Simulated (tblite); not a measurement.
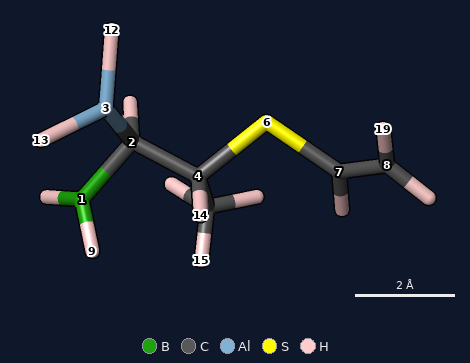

*The input geometry (stick view, seen at a tilt; atoms are numbered from 1 in the order of the input). Sticks mark near contacts.*

Bond lengths as drawn: Al–C 2.00 Å, Al–H 1.62 to 1.63 Å, B–C 1.61 Å, B–H 1.18 Å, C–C 1.34 to 1.53 Å, C–H 1.07 to 1.11 Å and C–S 1.79 to 1.80 Å.

# Geometry relaxation of C5H12AlBS (part 1 of 3)

System: C5H12AlBS.
Method: GFN2-xTB geometry optimisation, gas phase (tblite 0.8.0).

It belongs to a series of runs on one base structure; here: S inserted into a C-C bond.

### The input
```
{"job": {"kind": "relax", "xc": "GFN2-xTB", "basis": "xTB"}, "charge": 0, "multiplicity": 1}
B     -2.402800    -1.041900     0.282300
C     -1.550700    -0.013900    -0.611300
Al    -2.311700     1.789000    -0.218300
C     -0.140300    -0.172400    -0.076400
C      0.229600    -1.638200    -0.277900
S      1.082900     0.773600    -0.993000
C      2.670300     0.460800    -0.223000
C      3.556000     1.416900     0.069500
H     -2.095100    -1.126000     1.421500
H     -3.031800    -1.917900    -0.206200
H     -1.636200    -0.272400    -1.679800
H     -2.406700     2.817200    -1.466800
H     -3.588700     1.899700     0.794400
H     -0.051500     0.088700     0.994700
H      0.239600    -2.154300     0.694700
H      1.228900    -1.760300    -0.734600
H     -0.494900    -2.091300    -0.985200
H      2.887400    -0.596100     0.016100
H      3.328000     2.433000    -0.161200
H      4.482600     1.116600     0.537900
```

The first line tells a small driver script what to run in tblite; the rest is the geometry in Å.

Run on 1 CPU thread, shared host.

Launched with:
```bash
OMP_NUM_THREADS=1 python <driver script> task.json out
```

### What the program printed
```
step      E/eV     max force
  0    -605.94460    1.869
  1    -606.15106    1.571
  2    -606.33638    1.325
  3    -606.41420    0.837
  4    -606.50111    0.661
  5    -606.55415    0.451
  6    -606.57784    0.340
  7    -606.59705    0.362
  8    -606.61507    0.377
  9    -606.63370    0.386
 10    -606.65117    0.315
 11    -606.67193    0.329
 12    -606.69762    0.373
 13    -606.72727    0.483
 14    -606.75579    0.475
 15    -606.77811    0.364
 16    -606.79393    0.286
 17    -606.80849    0.314
 18    -606.82916    0.318
 19    -606.85811    0.465
 20    -606.89378    0.542
 21    -606.92579    0.414
 22    -606.95078    0.378
 23    -606.97313    0.368
 24    -606.99206    0.348
 25    -607.00540    0.451
 26    -607.02417    0.317
 27    -607.04008    0.304
 28    -607.05549    0.293
 29    -607.07307    0.304
 30    -607.09576    0.369
 31    -607.11446    0.356
 32    -607.13053    0.350
 33    -607.14940    0.304
 34    -607.17601    0.487
 35    -607.21254    0.864
 36    -607.25083    0.762
 37    -607.30849    0.488
 38    -607.36651    0.396
 39    -607.39203    0.390
 40    -607.42043    0.490
 41    -607.44194    0.336
 42    -607.46165    0.410
 43    -607.48498    0.514
 44    -607.50383    0.409
 45    -607.51835    0.218
 46    -607.52715    0.197
 47    -607.53423    0.281
 48    -607.54094    0.352
 49    -607.54829    0.273
 50    -607.55646    0.219
 51    -607.56401    0.200
 52    -607.57089    0.195
 53    -607.57766    0.202
 54    -607.58398    0.198
 55    -607.58904    0.147
 56    -607.59366    0.167
 57    -607.59946    0.191
 58    -607.60684    0.263
 59    -607.61569    0.281
 60    -607.62475    0.203
 61    -607.63260    0.211
 62    -607.63905    0.179
 63    -607.64408    0.132
 64    -607.64735    0.129
 65    -607.64978    0.124
 66    -607.65260    0.141
 67    -607.65673    0.151
 68    -607.66236    0.175
 69    -607.66760    0.157
 70    -607.67155    0.151
 71    -607.67535    0.152
 72    -607.67971    0.152
 73    -607.68434    0.119
 74    -607.68784    0.129
 75    -607.69079    0.122
 76    -607.69375    0.133
 77    -607.69789    0.130
 78    -607.70211    0.110
 79    -607.70482    0.103
 80    -607.70647    0.088
 81    -607.70758    0.070
 82    -607.70852    0.070
 83    -607.70943    0.090
 84    -607.71035    0.080
 85    -607.71133    0.082
 86    -607.71229    0.067
 87    -607.71331    0.098
 88    -607.71435    0.088
 89    -607.71530    0.066
 90    -607.71610    0.060
 91    -607.71682    0.071
 92    -607.71751    0.068
 93    -607.71824    0.060
 94    -607.71901    0.065
 95    -607.72002    0.102
 96    -607.72140    0.138
 97    -607.72326    0.131
 98    -607.72557    0.150
 99    -607.72828    0.154
100    -607.73103    0.135
101    -607.73335    0.145
102    -607.73501    0.133
103    -607.73679    0.097
104    -607.73841    0.085
105    -607.73937    0.107
106    -607.74024    0.069
107    -607.74064    0.037
108    -607.74090    0.040
109    -607.74118    0.044
110    -607.74151    0.038
111    -607.74174    0.029
112    -607.74189    0.024
113    -607.74201    0.026
114    -607.74215    0.022
115    -607.74227    0.026
116    -607.74237    0.023
117    -607.74245    0.016
118    -607.74253    0.015
119    -607.74259    0.015
120    -607.74264    0.016
121    -607.74269    0.016
122    -607.74275    0.018
123    -607.74285    0.021
124    -607.74297    0.023
125    -607.74311    0.024
126    -607.74328    0.026
127    -607.74343    0.026
128    -607.74358    0.023
129    -607.74370    0.022
130    -607.74381    0.021
131    -607.74393    0.024
132    -607.74408    0.026
133    -607.74428    0.027
134    -607.74456    0.033
135    -607.74492    0.038
136    -607.74539    0.040
137    -607.74594    0.051
138    -607.74657    0.059
139    -607.74718    0.064
140    -607.74766    0.048
141    -607.74796    0.057
142    -607.74834    0.039
143    -607.74867    0.038
144    -607.74888    0.054
145    -607.74913    0.032
146    -607.74944    0.037
147    -607.74976    0.048
148    -607.75025    0.057
149    -607.75081    0.064
150    -607.75146    0.048
151    -607.75206    0.062
152    -607.75257    0.050
153    -607.75299    0.067
154    -607.75350    0.069
155    -607.75428    0.073
156    -607.75539    0.101
157    -607.75731    0.112
158    -607.75937    0.092
159    -607.76127    0.109
160    -607.75372    0.460
161    -607.76175    0.296
162    -607.75124    0.537
163    -607.76355    0.102
164    -607.76450    0.102
165    -607.76522    0.054
166    -607.76712    0.061
167    -607.76812    0.059
168    -607.76880    0.056
169    -607.76932    0.066
170    -607.76983    0.050
171    -607.77051    0.056
172    -607.77110    0.066
173    -607.77150    0.042
174    -607.77187    0.047
175    -607.77221    0.065
176    -607.77249    0.057
177    -607.77274    0.042
178    -607.77300    0.034
179    -607.77327    0.033
180    -607.77352    0.033
181    -607.77375    0.031
182    -607.77398    0.030
183    -607.77420    0.029
184    -607.77438    0.044
185    -607.77452    0.037
186    -607.77465    0.023
187    -607.77478    0.025
188    -607.77491    0.031
189    -607.77501    0.039
190    -607.77510    0.028
191    -607.77516    0.019
192    -607.77521    0.016
193    -607.77525    0.019
194    -607.77532    0.021
195    -607.77540    0.026
196    -607.77550    0.029
197    -607.77559    0.022
198    -607.77566    0.023
199    -607.77573    0.017
200    -607.77579    0.022
201    -607.77587    0.021
202    -607.77593    0.022
203    -607.77598    0.021
204    -607.77603    0.020
205    -607.77608    0.017
206    -607.77614    0.028
207    -607.77619    0.028
208    -607.77624    0.019
209    -607.77629    0.020
210    -607.77634    0.020
211    -607.77641    0.023
212    -607.77650    0.022
213    -607.77661    0.026
214    -607.77676    0.032
215    -607.77694    0.030
216    -607.77715    0.034
217    -607.77739    0.034
218    -607.77766    0.037
219    -607.77797    0.046
220    -607.77832    0.056
221    -607.77865    0.054
222    -607.77893    0.040
223    -607.77913    0.029
224    -607.77929    0.026
225    -607.77945    0.036
226    -607.77960    0.040
227    -607.77978    0.039
228    -607.78000    0.038
229    -607.78036    0.038
230    -607.78060    0.057
231    -607.78097    0.042
232    -607.78150    0.069
233    -607.78095    0.118
234    -607.78241    0.075
235    -607.78298    0.079
236    -607.78448    0.160
237    -607.78631    0.080
238    -607.78840    0.081
239    -607.79023    0.164
240    -607.79337    0.083
241    -607.79604    0.144
242    -607.79851    0.173
243    -607.80271    0.101
244    -607.80606    0.110
245    -607.80953    0.183
246    -607.81200    0.164
247    -607.81252    0.159
248    -607.81547    0.133
249    -607.81698    0.133
250    -607.81885    0.090
251    -607.82177    0.128
252    -607.82243    0.093
253    -607.82376    0.070
254    -607.82490    0.061
255    -607.82612    0.083
256    -607.82731    0.076
257    -607.82851    0.069
258    -607.82953    0.082
259    -607.83053    0.109
260    -607.83134    0.139
261    -607.83191    0.055
262    -607.83248    0.066
263    -607.83298    0.061
264    -607.83341    0.043
265    -607.83369    0.032
266    -607.83388    0.024
267    -607.83401    0.025
268    -607.83413    0.030
269    -607.83422    0.033
270    -607.83429    0.018
271    -607.83436    0.020
272    -607.83443    0.025
273    -607.83451    0.032
274    -607.83459    0.028
275    -607.83469    0.023
276    -607.83477    0.022
277    -607.83485    0.027
278    -607.83493    0.025
279    -607.83504    0.024
280    -607.83517    0.022
281    -607.83528    0.024
282    -607.83537    0.024
283    -607.83543    0.019
284    -607.83550    0.027
285    -607.83557    0.023
286    -607.83566    0.022
287    -607.83573    0.018
288    -607.83580    0.024
289    -607.83587    0.027
290    -607.83592    0.019
291    -607.83596    0.014
292    -607.83600    0.013
293    -607.83604    0.012
294    -607.83607    0.011
295    -607.83609    0.010
```

### Trajectory as extended XYZ (Å, eV, eV/Å), 24 of the 296 frames kept, from step=0 to step=295
```
20
Properties=species:S:1:pos:R:3:forces:R:3 step=0 energy=-605.94460
B    -2.4028   -1.0419    0.2823    0.6540  -0.0700  -0.4050
C    -1.5507   -0.0139   -0.6113   -0.9480  -0.3890   1.0110
Al   -2.3117    1.7890   -0.2183   -1.5190   0.2890  -1.0500
C    -0.1403   -0.1724   -0.0764    0.5440  -1.2010   0.2360
C     0.2296   -1.6382   -0.2779    0.4380  -0.9460  -0.1060
S     1.0829    0.7736   -0.9930    0.8000   1.4410  -0.6450
C     2.6703    0.4608   -0.2230    0.0810  -0.1990   0.5490
C     3.5560    1.4169    0.0695   -0.7550  -1.1590  -0.1760
H    -2.0951   -1.1260    1.4215   -0.3820   0.1000  -0.1420
H    -3.0318   -1.9179   -0.2062   -0.1380   0.5030   0.1370
H    -1.6362   -0.2724   -1.6798    0.2920   0.2950   0.1970
H    -2.4067    2.8172   -1.4668    0.3020  -0.1460   0.7150
H    -3.5887    1.8997    0.7944    0.8580   0.1690  -0.0720
H    -0.0515    0.0887    0.9947   -0.1140   0.1350  -0.3110
H     0.2396   -2.1543    0.6947   -0.1800  -0.1090  -0.5450
H     1.2289   -1.7603   -0.7346   -0.3910  -0.0310   0.2740
H    -0.4949   -2.0913   -0.9852    0.5610  -0.0260   0.6490
H     2.8874   -0.5961    0.0161   -0.2850   0.6730  -0.1760
H     3.3280    2.4330   -0.1612    0.2070   0.3070   0.0390
H     4.4826    1.1166    0.5379   -0.0260   0.3630  -0.1770
20
Properties=species:S:1:pos:R:3:forces:R:3 step=13 energy=-606.72727
B    -2.4513   -1.0663    0.2961    0.1540   0.0930  -0.2420
C    -1.5295   -0.1212   -0.5299   -0.0260   0.2940   0.2050
Al   -2.4604    1.7303   -0.3674    0.2920  -0.3800   0.0620
C    -0.0662   -0.2713   -0.0855    0.2480   0.1160  -0.1700
C     0.3485   -1.7378   -0.2936    0.0360   0.0190  -0.0170
S     1.0427    0.9367   -0.9998   -0.3980  -0.1260   0.0400
C     2.5609    0.5602   -0.2020   -0.0740  -0.2700   0.0560
C     3.5162    1.4322    0.0585   -0.0410   0.0490  -0.0170
H    -2.2487   -1.1948    1.4412   -0.0130  -0.0240   0.0560
H    -3.2788   -1.7109   -0.2170   -0.2460   0.1100  -0.0450
H    -1.5598   -0.2530   -1.6343   -0.0400  -0.1120   0.2150
H    -2.3668    2.8690   -1.4053    0.0390  -0.0600  -0.0680
H    -3.4043    2.0482    0.8218    0.0660   0.0230   0.0240
H     0.1044    0.0246    0.9590   -0.2480  -0.1300  -0.1460
H     0.2831   -2.2463    0.6700   -0.0410  -0.0850  -0.1920
H     1.3605   -1.8780   -0.6807   -0.0860   0.1600   0.0740
H    -0.3292   -2.2199   -1.0020    0.1290   0.0460   0.1450
H     2.6414   -0.4958    0.0231    0.1730   0.1410   0.0570
H     3.3736    2.4739   -0.1556    0.1050   0.1270  -0.0810
H     4.4587    1.1308    0.4812   -0.0310   0.0090   0.0420
20
Properties=species:S:1:pos:R:3:forces:R:3 step=26 energy=-607.02417
B    -2.6513   -1.0106    0.3143    0.0400   0.0290  -0.0350
C    -1.5379   -0.2925   -0.4469    0.1770  -0.2270  -0.0240
Al   -2.2429    1.6047   -0.3347    0.1600   0.2460  -0.1210
C    -0.0735   -0.4264   -0.0409   -0.0520  -0.0990   0.0530
C     0.4861   -1.8233   -0.3276   -0.0210   0.1480  -0.1300
S     0.8323    0.9423   -0.9167    0.0950  -0.0280   0.0810
C     2.4146    0.7341   -0.1672    0.0400   0.0080   0.0140
C     3.4286    1.5711   -0.0261   -0.0530   0.0010   0.0330
H    -2.4912   -1.4479    1.3986   -0.1280   0.0860  -0.2020
H    -3.7020   -1.0248   -0.2331    0.0300  -0.1310   0.1740
H    -1.5976   -0.3839   -1.5528   -0.0620  -0.0130   0.0810
H    -2.1606    2.6087   -1.5139    0.0020  -0.1140   0.0090
H    -2.9498    2.1530    0.9172    0.0400   0.0530   0.1150
H     0.0600   -0.1890    1.0181   -0.0390  -0.0340   0.0290
H     0.3578   -2.4660    0.5497   -0.0220   0.1440  -0.2760
H     1.5433   -1.7846   -0.5865    0.0170  -0.0770   0.1210
H    -0.0224   -2.2646   -1.1827   -0.0800  -0.0370   0.0670
H     2.5475   -0.2743    0.1850   -0.0960  -0.1080   0.1420
H     3.4500    2.5951   -0.3533   -0.1260  -0.0460  -0.0310
H     4.3038    1.1898    0.4773    0.0780   0.1990  -0.1000
20
Properties=species:S:1:pos:R:3:forces:R:3 step=38 energy=-607.36651
B    -2.8067   -1.0082    0.3246   -0.1800   0.1970   0.0350
C    -1.6085   -0.4271   -0.4135   -0.0190   0.1320   0.1160
Al   -1.7392    1.6257   -0.3384   -0.0180  -0.2050  -0.0850
C    -0.1568   -0.6065    0.0091    0.0650  -0.0050   0.0690
C     0.5211   -1.8766   -0.4648   -0.0130  -0.2440  -0.2330
S     0.6918    0.9392   -0.5817    0.1420  -0.0410  -0.1960
C     2.3282    0.8032    0.1291    0.0260   0.1350  -0.0250
C     3.2665    1.7143   -0.0867   -0.1090  -0.1300  -0.0660
H    -2.7819   -1.5537    1.3710    0.1680   0.1180  -0.1740
H    -3.8645   -0.7418   -0.1476    0.1530  -0.3070  -0.0100
H    -1.6902   -0.4698   -1.5197    0.0290  -0.0950   0.0920
H    -1.8825    2.3557   -1.6847    0.0730   0.1180  -0.1110
H    -2.0848    2.3476    0.9617    0.1430   0.1710   0.1980
H    -0.0438   -0.5082    1.0899   -0.1580  -0.2520   0.1500
H     0.2431   -2.6830    0.2073    0.0920  -0.0630   0.1330
H     1.6038   -1.7936   -0.5165    0.0730   0.0440   0.2590
H     0.2111   -2.1904   -1.4566   -0.2470   0.2390  -0.1960
H     2.4744   -0.1137    0.6926   -0.0230   0.2840  -0.0790
H     3.0337    2.5866   -0.6853    0.1670  -0.1310   0.1730
H     4.2801    1.6111    0.2879   -0.3650   0.0320  -0.0500
20
Properties=species:S:1:pos:R:3:forces:R:3 step=51 energy=-607.56401
B    -2.8268   -1.0315    0.3376    0.1170   0.0520   0.0840
C    -1.6395   -0.4123   -0.3795    0.0930  -0.0730  -0.0470
Al   -1.6094    1.6613   -0.3529    0.0320   0.0920  -0.0640
C    -0.2016   -0.6731    0.0719   -0.0170   0.0330  -0.0480
C     0.4510   -1.9166   -0.5132   -0.0120   0.0580  -0.0480
S     0.6794    0.8342   -0.5655    0.0130   0.0050  -0.0910
C     2.2810    0.8536    0.1876   -0.0720   0.0290   0.0710
C     3.1791    1.7718   -0.1110    0.0420   0.0090  -0.0580
H    -2.7105   -1.4441    1.4253   -0.0500  -0.0770   0.1000
H    -3.8689   -1.0291   -0.1928   -0.1030  -0.0650  -0.0410
H    -1.6752   -0.5115   -1.4826   -0.0540   0.0140  -0.0020
H    -1.7543    2.4019   -1.7265    0.0160  -0.0960   0.1270
H    -1.6125    2.5005    0.9551    0.0180  -0.0700  -0.0280
H    -0.1149   -0.6806    1.1616    0.0170   0.0830  -0.0400
H     0.1290   -2.8122    0.0143   -0.0420   0.0650   0.0370
H     1.5368   -1.8459   -0.4690    0.0170  -0.0570   0.1510
H     0.1862   -2.0204   -1.5588   -0.0940  -0.0190  -0.1760
H     2.4517    0.0459    0.8781    0.0000  -0.0790   0.0250
H     2.9420    2.5630   -0.7964    0.0330   0.0830  -0.0810
H     4.1723    1.7555    0.2945    0.0480   0.0130   0.1300
```

Cost: the GFN2-xTB geometry optimisation behind this (20 atoms in its input) took 2.2 s (wall time) on one thread of Arm Neoverse V2, with a peak memory of 0.18 GiB. The machine was shared with other jobs, which can slow a run.
